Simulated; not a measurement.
**CsH (model cell, started as zinc blende): phonon inputs changed**

Wanted: the effect of changed and faulty phonon settings on CsH (model cell, started as zinc blende).

Main program and level: unnamed code; DFT PBE, scalar-relativistic, plane waves, PAW.

The structure was built from a prototype and need not be the compound's stable phase.

**1. Starting point**

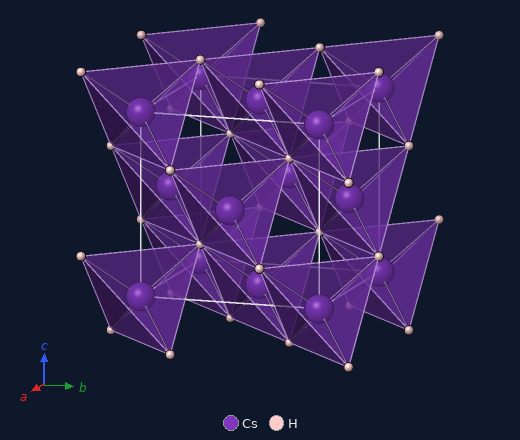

The cell as given, slightly off an axis (caesium purple, hydrogen pink). This picture shows the conventional cell, with its axes. Some periodic images of atoms are drawn too.

**2. Zone-centre response**

The cell comes from relaxations at this level that are not shown. The zone centre comes first: it holds the modes that light can see, as far as symmetry allows. The response to a homogeneous field gives the Born charges and the dielectric tensor, and its change with displacement the Raman tensors.

File input.yaml:

```yaml
crystal:
  lattice:
    - [0.0, 3.500086908, 3.500086908]
    - [3.500086908, 0.0, 3.500086908]
    - [3.500086908, 3.500086908, 0.0]
  atoms:
    - { symbol: Cs, position: [0.0, 0.0, 0.0] }
    - { symbol: H, position: [0.25, 0.25, 0.25] }
kpoints:
  mp_grid: { grid: [8, 8, 8] }
hamiltonian:
  xc: pbe
scf:
  occupations: { method: fixed }
output:
  eigenvalues: true
phonons:
  method: dfpt
  dielectric: true
  rigid_motions: translations
  raman: true
```

On the command line:

```sh
dft run input.yaml --threads 4 --pin off --max-ram 7168MiB --backend cpu --events-out ev --progress --plain --runs-dir out
```

Numbers of over 12 decimals in the logs are rounded to 6 here.

The program printed:

```text
Engine: dft, x86_64-unknown-linux-gnu
Pseudopotentials: kind: paw
Pseudopotential: Cs, paw, valence charge 9, recommended cutoff 420 eV (normal), Cs.paw
Pseudopotential: H, paw, valence charge 1, recommended cutoff 420 eV (normal), H.paw
Functional definition: PBE
  parameter kappa = 0.804
  parameter beta = 0.066725
  exchange = pbe_x(kappa = kappa, mu = beta*pi^2/3)
  correlation = pbe_c(beta = beta)
Crystal: 2 atoms, lattice volume = 85.756 Å³
Basis set: ecut = 420 eV, 1687 PW (Γ), exchange–correlation on 72×72×72 points (8 copies of the dense FFT grid, shifted against one another)
Bands: 9, of which v1, the nominal top of the filled ones, is band 5 counted from 1 (4 counted from 0)
Symmetry: 24 space group operations
k-points: 95 of 512 (irreducible under 4 space group operations, time reversal used)
Non-local potential: Cs, projectors of the file, l = 0: 3, l = 1: 2, l = 2: 2, l = 3: 2
Non-local potential: H, projectors of the file, l = 0: 2, l = 1: 1
PAW form: soft (Blöchl's): semilocal exchange-correlation on the pseudo side does not see the compensation charge
PAW one-centre angular grid: Cs, 194 points (default); XC on 64 Gauss nodes
PAW one-centre angular grid: H, 110 points (default); XC on 64 Gauss nodes
Initial density: superposition of atomic densities (neutral atoms: chi_scale 0, normalization atom), corrected by the library's trained network
Initial wavefunctions: pseudopotential atomic-orbital guess
Functional: x = pbe(κ = 0.804, μ = 0.219515), c = pbe(β = 0.066725)
SCF iter   1: F=—  HF=-5686.847168 eV  |F-HF|=—  |Δ(HF+E_count)|=         —  Δρ=1.07e-3  dr2=1.68e-3  ethr=1.77e-3  ⟨swp⟩=4.4  Hψ=5485  notcnv=0  defer=176
preconditioner: auto → none  [insulator: Δε(μ)=2.881 eV  Ē_g=11.055 eV  n_scr=14 (ndim 8)  ℏωp=11.3 eV  f_vac=0.161  ε∞_Penn≈2.1]
SCF iter   2: F=—  HF=-5686.848032 eV  |F-HF|=—  |Δ(HF+E_count)|=   8.64e-4  Δρ=4.64e-4  dr2=2.02e-4  ethr=1.68e-5  ⟨swp⟩=2.9  Hψ=2205  notcnv=0  defer=178
SCF iter   3: F=—  HF=-5686.848369 eV  |F-HF|=—  |Δ(HF+E_count)|=   3.37e-4  Δρ=1.36e-4  dr2=2.07e-5  ethr=2.02e-6  ⟨swp⟩=2.9  Hψ=1462  notcnv=0  defer=178
SCF iter   4: F=—  HF=-5686.848422 eV  |F-HF|=—  |Δ(HF+E_count)|=   5.32e-5  Δρ=2.32e-5  dr2=3.26e-7  ethr=2.07e-7  ⟨swp⟩=2.1  Hψ=1438  notcnv=0  defer=178
SCF iter   5: F=—  HF=-5686.848422 eV  |F-HF|=—  |Δ(HF+E_count)|=   4.54e-7  Δρ=6.24e-6  dr2=4.90e-8  ethr=3.26e-9  ⟨swp⟩=2.1  Hψ=1269  notcnv=0  defer=28
SCF iter   6: F=-5686.848422 eV  HF=-5686.848422 eV  |F-HF|=4.44e-10  |Δ(HF+E_count)|=   9.87e-8  Δρ=4.05e-7  dr2=8.64e-11  ethr=1.00e-12  ⟨swp⟩=8.6  Hψ=6906  notcnv=0
SCF 1 converged in 6 iterations: F = -5686.848422 eV  dr2 = 8.64e-11
  greatest PAW one-centre occupation: 0.927 electrons in one spin orbital (limit 2), on the Cs atom at site 0 (counted from 0), in its partial waves of l = 0
DFPT response loops at Γ: preconditioner auto → none (the input reference at scf.mixing.eps_inf says where Resta's filter doesn't serve); β = 0.50; Broyden in place of MSR1
── the response to a field inside a basis, on 8×8×8 k-points: an SCF that follows is theirs, and a resumed run solves both again ──
Bands: 6, of which v1, the nominal top of the filled ones, is band 5 counted from 1 (4 counted from 0)
k-points: 60 of 512 (irreducible under 6 space group operations, time reversal used)
Initial density: handed on by an earlier stage of this run
Initial wavefunctions: pseudopotential atomic-orbital guess (no wavefunctions were taken with the density)
Eigensolver: Dense (60 Hₖ)
SCF iter   1: F=—  HF=-5686.848282 eV  |F-HF|=—  |Δ(HF+E_count)|=         —  Δρ=1.32e-4  dr2=2.49e-6  ethr=1.00e-1
preconditioner: auto → none  [insulator: Δε(μ)=2.921 eV  Ē_g=9.433 eV  n_scr=14 (ndim 8)  ℏωp=11.3 eV  f_vac=0.177  ε∞_Penn≈2.4]
SCF iter   2: F=—  HF=-5686.848286 eV  |F-HF|=—  |Δ(HF+E_count)|=   4.15e-6  Δρ=6.62e-5  dr2=6.15e-7  ethr=2.49e-8
SCF iter   3: F=—  HF=-5686.848288 eV  |F-HF|=—  |Δ(HF+E_count)|=   1.64e-6  Δρ=6.58e-6  dr2=2.04e-8  ethr=6.15e-9
SCF iter   4: F=—  HF=-5686.848288 eV  |F-HF|=—  |Δ(HF+E_count)|=   2.15e-9  Δρ=5.19e-7  dr2=1.63e-10  ethr=2.04e-10
SCF iter   5: F=-5686.848288 eV  HF=-5686.848288 eV  |F-HF|=2.73e-12  |Δ(HF+E_count)|=  1.89e-10  Δρ=8.95e-8  dr2=5.79e-12  ethr=1.63e-12
SCF 1 converged in 5 iterations: F = -5686.848288 eV  dr2 = 5.79e-12
DFPT response loops at Γ: mixed as the last ones told, above
DFPT response loops at Γ: mixed as the last ones told, above
DFPT response loops at Γ: mixed as the last ones told, above
SCF converged after 6 iterations
Free energy (F): -5686.848422 eV
Harris-Foulkes:  -5686.848422 eV  (|F-HF|=4.44e-10)
Internal energy: -5686.848422 eV  (E = F + TS)
E sigma→0 (E₀):  -5686.848422 eV
Fermi energy:    1.399463 eV
--- Per-component energies (eV) ---
  E_band       = -76.462075
  E_kinetic    = 155.157147
  E_local      = -339.200725  (includes V_loc(G=0)·N_el)
  E_nonlocal   = 31.431141
  E_hartree    = 117.675264
  E_xc         = -183.253114
  E_vxc        = -137.949639  (∫ρ·V_xc dr)
  E_paw        = -5067.129278  (= ΣΔE_a)
  E_vpaw       = -21.249368  (= ΣTr[D̂ρ^β])
  E_aug_tail   = -0.001075  (compensation charges beyond the density's cutoff)
  E_ewald      = -401.527782
  E_smearing   = -0.000000  (= −TS)
  E_closure    = -0.000000  (closes the sum)
  Σ components = -5686.848422   (vs F -5686.848422, Δ=0.00e0)
--- Band table (eV; the first three rows and the last of 95) ---
  k-point 0: bands = ["-19.7224", "-6.4012", "-6.4012", "-6.4012", "0.3443", "5.5513", "6.4736", "6.4736", "6.4736"]
  k-point 1: bands = ["-19.7188", "-6.4630", "-6.4082", "-6.4082", "0.4823", "5.0941", "6.5703", "6.5703", "7.1382"]
  k-point 2: bands = ["-19.7099", "-6.6049", "-6.4249", "-6.4249", "0.7871", "4.7540", "6.6414", "6.6414", "7.7998"]
  k-point 94: bands = ["-19.6889", "-6.6847", "-6.6305", "-6.5333", "1.3995", "4.9379", "5.6546", "6.5249", "9.1523"]
--- Phonons (Γ-DFPT): 2 representative perturbations + reference, on 95 of 512 k-points (Σ response iterations 8) ---
  k mesh reduced under 4 symmetry operations, with k and −k counted as one. Each operation leaves every solved perturbation unchanged. A smaller set is not considered because the run solves the response to a homogeneous field
  ASR residual: 2.329e-4 → 0.000e0 eV/Å²; symmetrization residual: 5.092e-8 eV/Å²
  ASR residual per site (eV/Å²): 2.33e-4 8.96e-5
  Γ frequencies (cm⁻¹): 0.00 0.00 0.00 454.89 454.89 454.89
  ε∞ (high-frequency dielectric tensor):
        2.504926     0.000000     0.000000
       -0.000000     2.504926     0.000000
        0.000000     0.000000     2.504926
  ε⁰ (static dielectric tensor: ions relaxed, cell fixed):
        5.293305     0.000000    -0.000000
       -0.000000     5.293305    -0.000000
       -0.000000    -0.000000     5.293305
  ε⁰ − ε∞ (ionic part):
        2.788379     0.000000    -0.000000
        0.000000     2.788379    -0.000000
       -0.000000    -0.000000     2.788379
  softest optical mode at Γ: 454.89 cm⁻¹; the repairs (sum rule, projections) moved no ω² at Γ by more than (4.93 cm⁻¹)²
  Born effective charges Z* (e; rows j = field, columns β = displacement):
    site 0:
         1.00299    0.00000   -0.00000
        -0.00000    1.00299    0.00000
        -0.00000   -0.00000    1.00299
    site 1:
        -1.00299   -0.00000    0.00000
         0.00000   -1.00299   -0.00000
         0.00000    0.00000   -1.00299
  Z* charge neutrality: 6.827e-5 e pre-enforcement
  k-mesh period / interband length: 39.6 Å / 1.12 Å = 35.35 at k = (0.1250, 0.2500, 0.3750), direct gap 3.595 eV — 14 or more, which is no proof of convergence
  Raman tensors (in the event stream and the table raman_tensors.tsv): an entry may err by 7.7e-4 Å², one of the second-order susceptibility by 9.8e-3 pm/V (basis, points and sum rule); their sum over the sites missed zero by 7.388e-5 Å² ahead of its enforcement
  optical modes at Γ without the LO–TO term, one row a degenerate level:
      ω (cm⁻¹)  modes    IR ((D/Å)²/amu)  static Raman (Å⁴/amu)  depolarisation
        454.89      3            69.5981               305.7873           0.750
  optical modes at Γ + LO–TO along q̂ = [1.0000, 0.0000, 0.0000]:
      ω (cm⁻¹)  modes    IR ((D/Å)²/amu)  static Raman (Å⁴/amu)  depolarisation
        454.89      2            46.3987               203.8582           0.750
        661.26      1            23.1994                22.5508           0.750
  optical modes at Γ + LO–TO along q̂ = [0.0000, 1.0000, 0.0000]:
      ω (cm⁻¹)  modes    IR ((D/Å)²/amu)  static Raman (Å⁴/amu)  depolarisation
        454.89      2            46.3987               203.8582           0.750
        661.26      1            23.1994                22.5508           0.750
  optical modes at Γ + LO–TO along q̂ = [0.0000, 0.0000, 1.0000]:
      ω (cm⁻¹)  modes    IR ((D/Å)²/amu)  static Raman (Å⁴/amu)  depolarisation
        454.89      2            46.3987               203.8582           0.750
        661.26      1            23.1994                22.5508           0.750
```

Elapsed: 30 s, on 4 threads of Intel Xeon Platinum 8375C at 2.90GHz (Ice Lake), shared host; peak memory 0.86 GiB.

This step gave:

* gap on the k-mesh: 2.873 eV
* volume per atom: 42.88 Å³
* sum-rule residual before enforcement: 2.33e-4 eV/Å²
* miss of the charge sum rule: 6.83e-5 e
* point group: -43m
* highest optical mode at the zone centre (no LO-TO term): 454.9 cm⁻¹
* lowest optical zone-centre mode: 454.9 cm⁻¹
* mean high-frequency dielectric constant: 2.505
* largest Born charge (third of the trace): 1.003 e
* mean static dielectric constant: 5.293
* top of the zone-centre spectrum with the field: 661.3 cm⁻¹

Without the LO-TO term. Patterns of degenerate modes are one choice out of their space. Modes at Γ, with each element's share of the kinetic energy:

| mode | frequency (cm⁻¹) | symmetry | Cs % | H % |
| --- | --- | --- | --- | --- |
| 1 | 0.0 | acoustic | 99 | 1 |
| 2 | 0.0 | acoustic | 99 | 1 |
| 3 | 0.0 | acoustic | 99 | 1 |
| 4 | 454.9 | T2 | 1 | 99 |
| 5 | 454.9 | T2 | 1 | 99 |
| 6 | 454.9 | T2 | 1 | 99 |

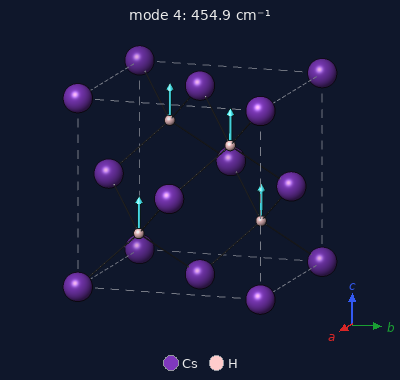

Displacement patterns of mode 4 at Γ; arrows are exaggerated. Bonds to atoms that aren't drawn are left out. Some periodic images of atoms are drawn too.

Before it was imposed, the acoustic sum rule was missed by 2.3e-4 eV/Å² and the charge sum rule by 6.8e-5 e. Small misses are needed for a sound result but don't prove that mesh and cutoff are converged. The lowest optical mode is real, 455 cm⁻¹.

**3. The dispersion**

Stability and thermal properties need the whole zone. Linear response on a 4×4×4 q mesh gives force constants as far as a supercell of that size would, and the tensors from the zone-centre run are typed in so that the long-range dipole term is interpolated apart.

input.yaml, the sections that differ from step 2:

```yaml
phonons:
  method: dfpt
  qmesh: [4, 4, 4]
  temperatures: { t_max: 1000, t_step: 50 }
  qpath:
    path:
      - [[0.0, 0.0, 0.0], [-0.5, -0.5, 0.0], [-0.375, -0.375, 0.25]]
      - [[-0.375, 0.0, 0.375], [0.0, 0.0, 0.0], [0.0, 0.0, 0.5], [-0.5, -0.25, 0.25], [-0.5, -0.5, 0.0]]
    npoints: 10
  non_analytic_term:
    high_frequency_dielectric_tensor: [[2.5049, 0.0, 0.0], [0.0, 2.5049, 0.0], [0.0, 0.0, 2.5049]]
    born_effective_charges:
      - { species: Cs, tensor: [[1.003, 0.0, 0.0], [0.0, 1.003, 0.0], [0.0, 0.0, 1.003]] }
      - { species: H, tensor: [[-1.003, 0.0, 0.0], [0.0, -1.003, 0.0], [0.0, 0.0, -1.003]] }
    source: "zone-centre run at this cell"
# crystal, kpoints, hamiltonian, scf, output: as in step 2
```

The program printed:

```text
Warning: phonons: the dynamical matrix that this run interpolates holds no multipole term above the dipole-dipole one, and a site of this crystal is no centre of inversion, so its interpolated transverse optical and acoustic branches and sound speeds can stay off near Gamma, and the density of states and the thermodynamics with them. What a run solves at a wave vector of phonons.qpoints, Gamma apart, where the deck admits one, is free of this, and under fd what a larger phonons.supercell samples
[...]
Crystal: 2 atoms, lattice volume = 85.756 Å³
Basis set: ecut = 420 eV, 1687 PW (Γ), exchange–correlation on 72×72×72 points (8 copies of the dense FFT grid, shifted against one another)
Bands: 9, of which v1, the nominal top of the filled ones, is band 5 counted from 1 (4 counted from 0)
Symmetry: 24 space group operations
k-points: 29 of 512 (time reversal used)
[...]
SCF iter   1: F=—  HF=-5686.847159 eV  |F-HF|=—  |Δ(HF+E_count)|=         —  Δρ=1.07e-3  dr2=1.69e-3  ethr=1.77e-3  ⟨swp⟩=4.5  Hψ=1682  notcnv=0  defer=51
[...]
SCF iter   7: F=-5686.848422 eV  HF=-5686.848422 eV  |F-HF|=2.36e-11  |Δ(HF+E_count)|=  4.74e-10  Δρ=7.01e-8  dr2=3.30e-12  ethr=1.00e-12  ⟨swp⟩=8.8  Hψ=1799  notcnv=0
SCF 1 converged in 7 iterations: F = -5686.848422 eV  dr2 = 3.30e-12
[...]
NSCF: frozen V_eff on 29 k-points
[...]
DFPT response loops at q = (0, 0, 0) (fractional): preconditioner auto → none (the input reference at scf.mixing.eps_inf says where Resta's filter doesn't serve); β = 0.50; Broyden in place of MSR1
[...]
SCF converged after 7 iterations
Free energy (F): -5686.848422 eV
[...]
Internal energy: -5686.848422 eV  (E = F + TS)
E sigma→0 (E₀):  -5686.848422 eV
Fermi energy:    1.399469 eV
[...]
--- Band table (eV; the first three rows and the last of 29) ---
[...]
--- Phonons (Γ-DFPT): 2 representative perturbations + reference (Σ response iterations 8) ---
  ASR residual: 3.951e-5 → 0.000e0 eV/Å²; symmetrization residual: 4.477e-8 eV/Å²
  ASR residual per site (eV/Å²): 2.89e-5 3.95e-5
  Γ frequencies (cm⁻¹): 0.00 0.00 0.00 454.89 454.89 454.89
--- Phonons (arbitrary-q DFPT): 8 irreducible q on the 4×4×4 mesh ---
  q = [0.0000, 0.0000, 0.0000] (star 1, of the zone-centre solve; hermiticity 1.18e-7, symmetrization 1.92e-13): -0.00 -0.00 0.00 454.89 454.89 454.89
  q = [0.0000, 0.0000, 0.2500] (star 8, 2 solved perturbations on 288 of 512 k-point pairs; hermiticity 2.77e-7, symmetrization 1.88e-13): 13.95 13.95 41.36 450.45 450.45 638.11
[...]
q = [0.0000, 0.2500, 0.2500] (star 6, 4 solved perturbations in 528 linear systems a pass and spin channel, the states on 164 of 512 k-point pairs; hermiticity 2.21e-7, symmetrization 2.69e-13): 24.25 24.25 38.56 446.97 446.97 648.73
[...]
sum rule: each row above includes the acoustic sum rule's correction from the zone centre's row sums; it moved no ω² by more than (3.26 cm⁻¹)²
  mesh force constants: q→R imaginary residual 1.22e-18; ASR residual 3.951e-5 → 0.000e0 eV/Å²; symmetrization residual 8.882e-16 eV/Å²
  interpolated dispersion: 63 rows × 6 modes
  density of states and harmonic sums: on the 16×16×16 q-mesh, interpolated from the force constants of a 4×4×4 supercell (with the dipole–dipole term of supplied tensors)
  largest difference from the sums on the solved wave vectors: F 1.45e-2 eV, S 1.85e-5 and C_V 3.97e-6 eV/K
  zero-point energy: 0.101441 eV/cell   skipped modes (ω ≤ 0): 3   left out of the sums: 1.22e-4 of the cell's modes: C_V's classical limit lies that fraction below 3 k_B per atom; for a crystal, a wire or a layer, F and S can be off by more, and a phonons.interpolated_qmesh denser along its periods is the remedy for the sampling
```

Run time: 61 s. Hardware: 4 threads; peak memory 1.3 GiB; 3.8 min of CPU time.

Numbers from this step:

```yaml
sum_rule_residual_before_enforcement: 3.95e-5 eV/Å²
lowest_frequency_on_the_path: 0 cm⁻¹
highest_frequency_on_the_path_or_at_a_solved_wavevector: 661.3 cm⁻¹
mean_frequency: 272.7 cm⁻¹
debye_temperature_second_moment: 677 K
logarithmic_mean_frequency: 131.6 cm⁻¹
lowest_mode_on_the_q_mesh_acoustic_modes_at_gamma_apart: 13.95 cm⁻¹
zero_point_energy_per_atom: 50.72 meV
heat_capacity_at_300_k: 20.22 J/(mol atoms K)
vibrational_entropy_at_300_k: 39.16 J/(mol atoms K)
edges_of_the_widest_gap_between_branches_on_path_and_mesh: 63.7, 437.2 cm⁻¹
```

Frequencies (cm⁻¹) solved at each irreducible wavevector; negative means imaginary. Frequencies by wavevector, by row:

| q in reciprocal lattice units | star | mode 1 | mode 2 | mode 3 | mode 4 | mode 5 | mode 6 |
| --- | --- | --- | --- | --- | --- | --- | --- |
| 0 0 0 | 1 | 0 | 0 | 0 | 454.9 | 454.9 | 454.9 |
| 0 0 0.25 | 8 | 13.9 | 13.9 | 41.4 | 450.4 | 450.4 | 638.1 |
| 0 0 -0.5 | 4 | 19.9 | 19.9 | 63.7 | 446.5 | 446.5 | 611.7 |
| 0 0.25 0.25 | 6 | 24.2 | 24.2 | 38.6 | 447 | 447 | 648.7 |
| 0 0.25 -0.5 | 24 | 29.2 | 40.3 | 56.5 | 441.9 | 471.2 | 605.4 |
| 0 0.25 -0.25 | 12 | 21.5 | 40.6 | 52.1 | 445.2 | 480.8 | 599.8 |
| 0 -0.5 -0.5 | 3 | 36 | 36 | 59.1 | 437.2 | 437.2 | 633.5 |
| 0.25 -0.5 -0.25 | 6 | 44.2 | 48 | 51 | 437.4 | 500.6 | 579.9 |

Symmetry leaves 8 wavevectors to solve. The lowest mode among them, the acoustic zeros apart, lies at q = (0, 0, 0.25) and is real, 13.9 cm⁻¹.

[end of part 1 of 2]

[Logs are printed without paths, hosts, clocks, repeated set-up lines and the standing remarks that a program may print on its own settings, such as how far it seeks lower states.]

[Hosts, paths, dates, database ids (printed as entryN), source tags and the programs' standing remarks are cut or masked in the printed files.]
